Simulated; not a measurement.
Molecular dynamics of SiH5 (part 1 of 4)

- system: SiH5, multiplicity 2
- method: UKS PBE/def2-SVP

It belongs to a series of runs on one base structure; here: dynamics from the highest image of the converged band.

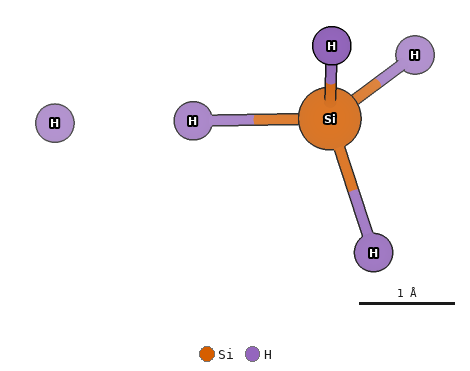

*The starting structure (ball-and-stick view, seen at a tilt).*

Bond lengths as drawn: H–Si 1.50 to 1.54 Å.

Input
```yaml
crystal:
  periodic: [false, false, false]
  atoms:
    - { symbol: Si, position_ang: [0.000282, 0.0, -0.038909] }
    - { symbol: H, position_ang: [9.4e-05, 0.0, 1.49809] }
    - { symbol: H, position_ang: [1.420196, 0.0, -0.531427] }
    - { symbol: H, position_ang: [-0.709582, 1.229625, -0.531701] }
    - { symbol: H, position_ang: [-0.709582, -1.229625, -0.531701] }
    - { symbol: H, position_ang: [-6.0e-06, 0.0, 3.057049] }
magnetization:
  spin_polarized: true
  initial_magnetization: 1
basis:
  gaussian: { orbitals: def2-SVP }
hamiltonian:
  xc: pbe
md:
  timestep: 0.5
  n_steps: 200
  ensemble: nve
  temperature: 100.0
  initial_velocities: maxwell_boltzmann
  seed: 5545
```

Run as:
```bash
dft run input.yaml --threads 1 --pin off --max-ram 2048MiB --backend cpu --events-out ev --progress --plain --runs-dir out
```

Output
```
Engine: dft, aarch64-unknown-linux-gnu
Functional definition: PBE
  parameter kappa = 0.804
  parameter beta = 0.06672455060314922
  exchange = pbe_x(kappa = kappa, mu = beta*pi^2/3)
  correlation = pbe_c(beta = beta)
486 factors; their error is unknown
mean field evaluation 1: about -7948.2556 eV, gradient 7.7e0 eV
mean field evaluation 2: about -7948.7368 eV, gradient 3.3e0 eV
mean field evaluation 4: about -7948.8554 eV, gradient 1.7e-1 eV
mean field evaluation 8: about -7948.8204 eV, gradient 1.2e-2 eV
mean field -7948.82040156 eV, -292.1137618533 hartree, gradient 2.4e-5 eV, S^2 0.751948; 0 other end points of the search recorded, 0 dependent functions left out
the calculation of the forces begins
reference -7948.82043627 eV, -292.1137631291 hartree; 10, 9 occupied and 33, 34 virtual orbitals, 486 factors
md step     0: t =     0.00 fs  T =   100.0 K  F+E_penalty+E_count = -7948.82040156 eV  E_kin = 0.051704 eV  conserved = -7948.76869756 eV  (25 SCF iters)
these checks for a lower state are left out or cut short: starts, cluster_reference, orbital_swaps, neighbouring_geometries, increment
486 factors; their error is unknown
mean field evaluation 16: about -7948.8544 eV, gradient 2.2e-1 eV
mean field -7948.81922030 eV, -292.1137184427 hartree, gradient 1.5e-5 eV, S^2 0.751962; 0 other end points of the search recorded, 0 dependent functions left out
the calculation of the forces begins
reference -7948.81925501 eV, -292.1137197184 hartree; 10, 9 occupied and 33, 34 virtual orbitals, 486 factors
md step     1: t =     0.50 fs  T =    97.7 K  F+E_penalty+E_count = -7948.81922030 eV  E_kin = 0.050532 eV  conserved = -7948.76868821 eV  (20 SCF iters)
[... from here on the SCF iterations and repeated set-up lines of each step are left out, up to the last step ...]
md step     2: t =     1.00 fs  T =    91.3 K  F+E_penalty+E_count = -7948.81585905 eV  E_kin = 0.047201 eV  conserved = -7948.76865836 eV  (21 SCF iters)
md step     3: t =     1.50 fs  T =    81.6 K  F+E_penalty+E_count = -7948.81080019 eV  E_kin = 0.042188 eV  conserved = -7948.76861225 eV  (20 SCF iters)
md step     4: t =     2.00 fs  T =    70.0 K  F+E_penalty+E_count = -7948.80477624 eV  E_kin = 0.036218 eV  conserved = -7948.76855787 eV  (20 SCF iters)
md step     5: t =     2.50 fs  T =    58.3 K  F+E_penalty+E_count = -7948.79864847 eV  E_kin = 0.030144 eV  conserved = -7948.76850456 eV  (21 SCF iters)
md step     6: t =     3.00 fs  T =    48.0 K  F+E_penalty+E_count = -7948.79325981 eV  E_kin = 0.024798 eV  conserved = -7948.76846164 eV  (20 SCF iters)
md step     7: t =     3.50 fs  T =    40.3 K  F+E_penalty+E_count = -7948.78928792 eV  E_kin = 0.020851 eV  conserved = -7948.76843669 eV  (21 SCF iters)
md step     8: t =     4.00 fs  T =    36.2 K  F+E_penalty+E_count = -7948.78712770 eV  E_kin = 0.018694 eV  conserved = -7948.76843354 eV  (21 SCF iters)
md step     9: t =     4.50 fs  T =    35.5 K  F+E_penalty+E_count = -7948.78682982 eV  E_kin = 0.018378 eV  conserved = -7948.76845185 eV  (22 SCF iters)
md step    10: t =     5.00 fs  T =    37.9 K  F+E_penalty+E_count = -7948.78810655 eV  E_kin = 0.019619 eV  conserved = -7948.76848712 eV  (20 SCF iters)
md step    11: t =     5.50 fs  T =    42.3 K  F+E_penalty+E_count = -7948.79040163 eV  E_kin = 0.021870 eV  conserved = -7948.76853184 eV  (20 SCF iters)
md step    12: t =     6.00 fs  T =    47.2 K  F+E_penalty+E_count = -7948.79300650 eV  E_kin = 0.024429 eV  conserved = -7948.76857746 eV  (21 SCF iters)
md step    13: t =     6.50 fs  T =    51.4 K  F+E_penalty+E_count = -7948.79519536 eV  E_kin = 0.026579 eV  conserved = -7948.76861592 eV  (20 SCF iters)
md step    14: t =     7.00 fs  T =    53.6 K  F+E_penalty+E_count = -7948.79635364 eV  E_kin = 0.027713 eV  conserved = -7948.76864092 eV  (21 SCF iters)
md step    15: t =     7.50 fs  T =    53.1 K  F+E_penalty+E_count = -7948.79607830 eV  E_kin = 0.027430 eV  conserved = -7948.76864788 eV  (21 SCF iters)
md step    16: t =     8.00 fs  T =    49.5 K  F+E_penalty+E_count = -7948.79424303 eV  E_kin = 0.025606 eV  conserved = -7948.76863747 eV  (21 SCF iters)
md step    17: t =     8.50 fs  T =    43.3 K  F+E_penalty+E_count = -7948.79101101 eV  E_kin = 0.022401 eV  conserved = -7948.76861018 eV  (20 SCF iters)
md step    18: t =     9.00 fs  T =    35.3 K  F+E_penalty+E_count = -7948.78681390 eV  E_kin = 0.018244 eV  conserved = -7948.76857016 eV  (20 SCF iters)
md step    19: t =     9.50 fs  T =    26.6 K  F+E_penalty+E_count = -7948.78228653 eV  E_kin = 0.013763 eV  conserved = -7948.76852336 eV  (21 SCF iters)
md step    20: t =    10.00 fs  T =    18.8 K  F+E_penalty+E_count = -7948.77817167 eV  E_kin = 0.009695 eV  conserved = -7948.76847702 eV  (20 SCF iters)
md step    21: t =    10.50 fs  T =    13.1 K  F+E_penalty+E_count = -7948.77520413 eV  E_kin = 0.006766 eV  conserved = -7948.76843848 eV  (21 SCF iters)
md step    22: t =    11.00 fs  T =    10.8 K  F+E_penalty+E_count = -7948.77399154 eV  E_kin = 0.005577 eV  conserved = -7948.76841482 eV  (20 SCF iters)
md step    23: t =    11.50 fs  T =    12.6 K  F+E_penalty+E_count = -7948.77490784 eV  E_kin = 0.006498 eV  conserved = -7948.76841033 eV  (21 SCF iters)
md step    24: t =    12.00 fs  T =    18.6 K  F+E_penalty+E_count = -7948.77802324 eV  E_kin = 0.009597 eV  conserved = -7948.76842641 eV  (24 SCF iters)
md step    25: t =    12.50 fs  T =    28.3 K  F+E_penalty+E_count = -7948.78308261 eV  E_kin = 0.014621 eV  conserved = -7948.76846117 eV  (20 SCF iters)
md step    26: t =    13.00 fs  T =    40.7 K  F+E_penalty+E_count = -7948.78953819 eV  E_kin = 0.021029 eV  conserved = -7948.76850889 eV  (20 SCF iters)
md step    27: t =    13.50 fs  T =    54.3 K  F+E_penalty+E_count = -7948.79663473 eV  E_kin = 0.028072 eV  conserved = -7948.76856224 eV  (20 SCF iters)
md step    28: t =    14.00 fs  T =    67.5 K  F+E_penalty+E_count = -7948.80352799 eV  E_kin = 0.034915 eV  conserved = -7948.76861275 eV  (21 SCF iters)
md step    29: t =    14.50 fs  T =    78.8 K  F+E_penalty+E_count = -7948.80941887 eV  E_kin = 0.040766 eV  conserved = -7948.76865246 eV  (21 SCF iters)
md step    30: t =    15.00 fs  T =    87.0 K  F+E_penalty+E_count = -7948.81367931 eV  E_kin = 0.045005 eV  conserved = -7948.76867476 eV  (21 SCF iters)
md step    31: t =    15.50 fs  T =    91.4 K  F+E_penalty+E_count = -7948.81595256 eV  E_kin = 0.047276 eV  conserved = -7948.76867685 eV  (21 SCF iters)
md step    32: t =    16.00 fs  T =    92.0 K  F+E_penalty+E_count = -7948.81620716 eV  E_kin = 0.047549 eV  conserved = -7948.76865850 eV  (21 SCF iters)
md step    33: t =    16.50 fs  T =    89.2 K  F+E_penalty+E_count = -7948.81474069 eV  E_kin = 0.046118 eV  conserved = -7948.76862252 eV  (21 SCF iters)
md step    34: t =    17.00 fs  T =    84.2 K  F+E_penalty+E_count = -7948.81212883 eV  E_kin = 0.043554 eV  conserved = -7948.76857490 eV  (21 SCF iters)
md step    35: t =    17.50 fs  T =    78.5 K  F+E_penalty+E_count = -7948.80912495 eV  E_kin = 0.040600 eV  conserved = -7948.76852450 eV  (21 SCF iters)
md step    36: t =    18.00 fs  T =    73.6 K  F+E_penalty+E_count = -7948.80652406 eV  E_kin = 0.038043 eV  conserved = -7948.76848057 eV  (21 SCF iters)
md step    37: t =    18.50 fs  T =    70.7 K  F+E_penalty+E_count = -7948.80501757 eV  E_kin = 0.036566 eV  conserved = -7948.76845135 eV  (20 SCF iters)
md step    38: t =    19.00 fs  T =    70.8 K  F+E_penalty+E_count = -7948.80506583 eV  E_kin = 0.036624 eV  conserved = -7948.76844198 eV  (20 SCF iters)
md step    39: t =    19.50 fs  T =    74.2 K  F+E_penalty+E_count = -7948.80681693 eV  E_kin = 0.038363 eV  conserved = -7948.76845357 eV  (20 SCF iters)
md step    40: t =    20.00 fs  T =    80.5 K  F+E_penalty+E_count = -7948.81008861 eV  E_kin = 0.041606 eV  conserved = -7948.76848308 eV  (21 SCF iters)
md step    41: t =    20.50 fs  T =    88.8 K  F+E_penalty+E_count = -7948.81441590 eV  E_kin = 0.045892 eV  conserved = -7948.76852390 eV  (21 SCF iters)
md step    42: t =    21.00 fs  T =    97.8 K  F+E_penalty+E_count = -7948.81915225 eV  E_kin = 0.050584 eV  conserved = -7948.76856782 eV  (21 SCF iters)
md step    43: t =    21.50 fs  T =   106.4 K  F+E_penalty+E_count = -7948.82359932 eV  E_kin = 0.054993 eV  conserved = -7948.76860646 eV  (22 SCF iters)
md step    44: t =    22.00 fs  T =   113.2 K  F+E_penalty+E_count = -7948.82713953 eV  E_kin = 0.058507 eV  conserved = -7948.76863278 eV  (21 SCF iters)
md step    45: t =    22.50 fs  T =   117.4 K  F+E_penalty+E_count = -7948.82934852 eV  E_kin = 0.060707 eV  conserved = -7948.76864198 eV  (27 SCF iters)
md step    46: t =    23.00 fs  T =   118.8 K  F+E_penalty+E_count = -7948.83007228 eV  E_kin = 0.061441 eV  conserved = -7948.76863144 eV  (28 SCF iters)
md step    47: t =    23.50 fs  T =   117.7 K  F+E_penalty+E_count = -7948.82946557 eV  E_kin = 0.060863 eV  conserved = -7948.76860228 eV  (24 SCF iters)
md step    48: t =    24.00 fs  T =   114.9 K  F+E_penalty+E_count = -7948.82798496 eV  E_kin = 0.059428 eV  conserved = -7948.76855676 eV  (28 SCF iters)
md step    49: t =    24.50 fs  T =   111.9 K  F+E_penalty+E_count = -7948.82634836 eV  E_kin = 0.057849 eV  conserved = -7948.76849942 eV  (28 SCF iters)
md step    50: t =    25.00 fs  T =   110.3 K  F+E_penalty+E_count = -7948.82546177 eV  E_kin = 0.057026 eV  conserved = -7948.76843621 eV  (28 SCF iters)
md step    51: t =    25.50 fs  T =   112.1 K  F+E_penalty+E_count = -7948.82632423 eV  E_kin = 0.057951 eV  conserved = -7948.76837353 eV  (26 SCF iters)
md step    52: t =    26.00 fs  T =   119.2 K  F+E_penalty+E_count = -7948.82992398 eV  E_kin = 0.061606 eV  conserved = -7948.76831820 eV  (27 SCF iters)
md step    53: t =    26.50 fs  T =   133.2 K  F+E_penalty+E_count = -7948.83713714 eV  E_kin = 0.068862 eV  conserved = -7948.76827547 eV  (27 SCF iters)
md step    54: t =    27.00 fs  T =   155.5 K  F+E_penalty+E_count = -7948.84864616 eV  E_kin = 0.080397 eV  conserved = -7948.76824958 eV  (27 SCF iters)
md step    55: t =    27.50 fs  T =   186.9 K  F+E_penalty+E_count = -7948.86487991 eV  E_kin = 0.096635 eV  conserved = -7948.76824471 eV  (26 SCF iters)
md step    56: t =    28.00 fs  T =   227.6 K  F+E_penalty+E_count = -7948.88596307 eV  E_kin = 0.117696 eV  conserved = -7948.76826742 eV  (26 SCF iters)
md step    57: t =    28.50 fs  T =   277.2 K  F+E_penalty+E_count = -7948.91163379 eV  E_kin = 0.143300 eV  conserved = -7948.76833381 eV  (26 SCF iters)
md step    58: t =    29.00 fs  T =   333.8 K  F+E_penalty+E_count = -7948.94104203 eV  E_kin = 0.172564 eV  conserved = -7948.76847821 eV  (26 SCF iters)
md step    59: t =    29.50 fs  T =   393.7 K  F+E_penalty+E_count = -7948.97230305 eV  E_kin = 0.203539 eV  conserved = -7948.76876371 eV  (27 SCF iters)
md step    60: t =    30.00 fs  T =   449.5 K  F+E_penalty+E_count = -7949.00168514 eV  E_kin = 0.232407 eV  conserved = -7948.76927837 eV  (45 SCF iters)
md step    61: t =    30.50 fs  T =   488.3 K  F+E_penalty+E_count = -7949.02254534 eV  E_kin = 0.252462 eV  conserved = -7948.77008321 eV  (43 SCF iters)
md step    62: t =    31.00 fs  T =   490.9 K  F+E_penalty+E_count = -7949.02486933 eV  E_kin = 0.253810 eV  conserved = -7948.77105884 eV  (26 SCF iters)
md step    63: t =    31.50 fs  T =   437.3 K  F+E_penalty+E_count = -7948.99772376 eV  E_kin = 0.226079 eV  conserved = -7948.77164430 eV  (25 SCF iters)
md step    64: t =    32.00 fs  T =   323.1 K  F+E_penalty+E_count = -7948.93792074 eV  E_kin = 0.167078 eV  conserved = -7948.77084226 eV  (25 SCF iters)
md step    65: t =    32.50 fs  T =   184.2 K  F+E_penalty+E_count = -7948.86349778 eV  E_kin = 0.095238 eV  conserved = -7948.76825938 eV  (26 SCF iters)
md step    66: t =    33.00 fs  T =    97.5 K  F+E_penalty+E_count = -7948.81618995 eV  E_kin = 0.050419 eV  conserved = -7948.76577095 eV  (24 SCF iters)
md step    67: t =    33.50 fs  T =   128.9 K  F+E_penalty+E_count = -7948.83282283 eV  E_kin = 0.066642 eV  conserved = -7948.76618050 eV  (20 SCF iters)
md step    68: t =    34.00 fs  T =   267.5 K  F+E_penalty+E_count = -7948.90737603 eV  E_kin = 0.138332 eV  conserved = -7948.76904370 eV  (25 SCF iters)
md step    69: t =    34.50 fs  T =   436.2 K  F+E_penalty+E_count = -7948.99694378 eV  E_kin = 0.225552 eV  conserved = -7948.77139140 eV  (26 SCF iters)
md step    70: t =    35.00 fs  T =   562.4 K  F+E_penalty+E_count = -7949.06264553 eV  E_kin = 0.290774 eV  conserved = -7948.77187174 eV  (26 SCF iters)
md step    71: t =    35.50 fs  T =   619.7 K  F+E_penalty+E_count = -7949.09154884 eV  E_kin = 0.320396 eV  conserved = -7948.77115266 eV  (26 SCF iters)
md step    72: t =    36.00 fs  T =   618.1 K  F+E_penalty+E_count = -7949.08976588 eV  E_kin = 0.319578 eV  conserved = -7948.77018777 eV  (26 SCF iters)
md step    73: t =    36.50 fs  T =   579.4 K  F+E_penalty+E_count = -7949.06900668 eV  E_kin = 0.299566 eV  conserved = -7948.76944065 eV  (26 SCF iters)
md step    74: t =    37.00 fs  T =   522.5 K  F+E_penalty+E_count = -7949.03911574 eV  E_kin = 0.270133 eV  conserved = -7948.76898249 eV  (26 SCF iters)
md step    75: t =    37.50 fs  T =   459.6 K  F+E_penalty+E_count = -7949.00635980 eV  E_kin = 0.237625 eV  conserved = -7948.76873528 eV  (28 SCF iters)
md step    76: t =    38.00 fs  T =   397.7 K  F+E_penalty+E_count = -7948.97420633 eV  E_kin = 0.205602 eV  conserved = -7948.76860388 eV  (27 SCF iters)
md step    77: t =    38.50 fs  T =   340.5 K  F+E_penalty+E_count = -7948.94456287 eV  E_kin = 0.176047 eV  conserved = -7948.76851603 eV  (28 SCF iters)
md step    78: t =    39.00 fs  T =   290.8 K  F+E_penalty+E_count = -7948.91876257 eV  E_kin = 0.150334 eV  conserved = -7948.76842862 eV  (27 SCF iters)
md step    79: t =    39.50 fs  T =   251.2 K  F+E_penalty+E_count = -7948.89818375 eV  E_kin = 0.129866 eV  conserved = -7948.76831793 eV  (28 SCF iters)
md step    80: t =    40.00 fs  T =   225.2 K  F+E_penalty+E_count = -7948.88459594 eV  E_kin = 0.116424 eV  conserved = -7948.76817221 eV  (28 SCF iters)
md step    81: t =    40.50 fs  T =   217.3 K  F+E_penalty+E_count = -7948.88031989 eV  E_kin = 0.112329 eV  conserved = -7948.76799112 eV  (28 SCF iters)
md step    82: t =    41.00 fs  T =   232.9 K  F+E_penalty+E_count = -7948.88822351 eV  E_kin = 0.120434 eV  conserved = -7948.76778973 eV  (28 SCF iters)
md step    83: t =    41.50 fs  T =   278.3 K  F+E_penalty+E_count = -7948.91148743 eV  E_kin = 0.143873 eV  conserved = -7948.76761480 eV  (27 SCF iters)
md step    84: t =    42.00 fs  T =   358.5 K  F+E_penalty+E_count = -7948.95291274 eV  E_kin = 0.185338 eV  conserved = -7948.76757518 eV  (26 SCF iters)
md step    85: t =    42.50 fs  T =   474.7 K  F+E_penalty+E_count = -7949.01332476 eV  E_kin = 0.245433 eV  conserved = -7948.76789181 eV  (24 SCF iters)
md step    86: t =    43.00 fs  T =   617.9 K  F+E_penalty+E_count = -7949.08842395 eV  E_kin = 0.319494 eV  conserved = -7948.76893038 eV  (27 SCF iters)
md step    87: t =    43.50 fs  T =   759.5 K  F+E_penalty+E_count = -7949.16380896 eV  E_kin = 0.392709 eV  conserved = -7948.77109968 eV  (26 SCF iters)
md step    88: t =    44.00 fs  T =   843.1 K  F+E_penalty+E_count = -7949.21021054 eV  E_kin = 0.435894 eV  conserved = -7948.77431664 eV  (26 SCF iters)
md step    89: t =    44.50 fs  T =   794.6 K  F+E_penalty+E_count = -7949.18758722 eV  E_kin = 0.410837 eV  conserved = -7948.77674972 eV  (26 SCF iters)
md step    90: t =    45.00 fs  T =   582.6 K  F+E_penalty+E_count = -7949.07540625 eV  E_kin = 0.301214 eV  conserved = -7948.77419188 eV  (25 SCF iters)
md step    91: t =    45.50 fs  T =   317.4 K  F+E_penalty+E_count = -7948.92966338 eV  E_kin = 0.164102 eV  conserved = -7948.76556093 eV  (25 SCF iters)
md step    92: t =    46.00 fs  T =   231.8 K  F+E_penalty+E_count = -7948.88129690 eV  E_kin = 0.119829 eV  conserved = -7948.76146772 eV  (25 SCF iters)
md step    93: t =    46.50 fs  T =   422.1 K  F+E_penalty+E_count = -7948.98699954 eV  E_kin = 0.218245 eV  conserved = -7948.76875460 eV  (25 SCF iters)
md step    94: t =    47.00 fs  T =   710.8 K  F+E_penalty+E_count = -7949.14370682 eV  E_kin = 0.367512 eV  conserved = -7948.77619445 eV  (24 SCF iters)
md step    95: t =    47.50 fs  T =   880.8 K  F+E_penalty+E_count = -7949.23224728 eV  E_kin = 0.455420 eV  conserved = -7948.77682731 eV  (26 SCF iters)
md step    96: t =    48.00 fs  T =   873.3 K  F+E_penalty+E_count = -7949.22535083 eV  E_kin = 0.451508 eV  conserved = -7948.77384325 eV  (26 SCF iters)
md step    97: t =    48.50 fs  T =   744.9 K  F+E_penalty+E_count = -7949.15593153 eV  E_kin = 0.385124 eV  conserved = -7948.77080792 eV  (26 SCF iters)
md step    98: t =    49.00 fs  T =   572.8 K  F+E_penalty+E_count = -7949.06502151 eV  E_kin = 0.296181 eV  conserved = -7948.76884098 eV  (26 SCF iters)
md step    99: t =    49.50 fs  T =   413.0 K  F+E_penalty+E_count = -7948.98134518 eV  E_kin = 0.213541 eV  conserved = -7948.76780411 eV  (27 SCF iters)
md step   100: t =    50.00 fs  T =   297.0 K  F+E_penalty+E_count = -7948.92088067 eV  E_kin = 0.153571 eV  conserved = -7948.76730951 eV  (28 SCF iters)
md step   101: t =    50.50 fs  T =   240.9 K  F+E_penalty+E_count = -7948.89161553 eV  E_kin = 0.124545 eV  conserved = -7948.76707086 eV  (22 SCF iters)
md step   102: t =    51.00 fs  T =   252.4 K  F+E_penalty+E_count = -7948.89748229 eV  E_kin = 0.130514 eV  conserved = -7948.76696857 eV  (23 SCF iters)
md step   103: t =    51.50 fs  T =   334.6 K  F+E_penalty+E_count = -7948.94005253 eV  E_kin = 0.172995 eV  conserved = -7948.76705771 eV  (28 SCF iters)
md step   104: t =    52.00 fs  T =   483.8 K  F+E_penalty+E_count = -7949.01771374 eV  E_kin = 0.250121 eV  conserved = -7948.76759283 eV  (25 SCF iters)
md step   105: t =    52.50 fs  T =   682.6 K  F+E_penalty+E_count = -7949.12199866 eV  E_kin = 0.352951 eV  conserved = -7948.76904766 eV  (27 SCF iters)
md step   106: t =    53.00 fs  T =   887.9 K  F+E_penalty+E_count = -7949.23107192 eV  E_kin = 0.459092 eV  conserved = -7948.77197974 eV  (27 SCF iters)
md step   107: t =    53.50 fs  T =  1019.0 K  F+E_penalty+E_count = -7949.30319804 eV  E_kin = 0.526873 eV  conserved = -7948.77632477 eV  (27 SCF iters)
md step   108: t =    54.00 fs  T =   971.8 K  F+E_penalty+E_count = -7949.28201794 eV  E_kin = 0.502445 eV  conserved = -7948.77957250 eV  (26 SCF iters)
md step   109: t =    54.50 fs  T =   703.4 K  F+E_penalty+E_count = -7949.13931564 eV  E_kin = 0.363709 eV  conserved = -7948.77560705 eV  (25 SCF iters)
md step   110: t =    55.00 fs  T =   375.9 K  F+E_penalty+E_count = -7948.95777850 eV  E_kin = 0.194335 eV  conserved = -7948.76344370 eV  (24 SCF iters)
```

Time and hardware: the PBE/def2-SVP dynamics run behind this (6 atoms in its input) took 3.3 min on one thread of Arm Neoverse V1, with a peak memory of 0.093 GiB. The host was shared, and the program was a development build.
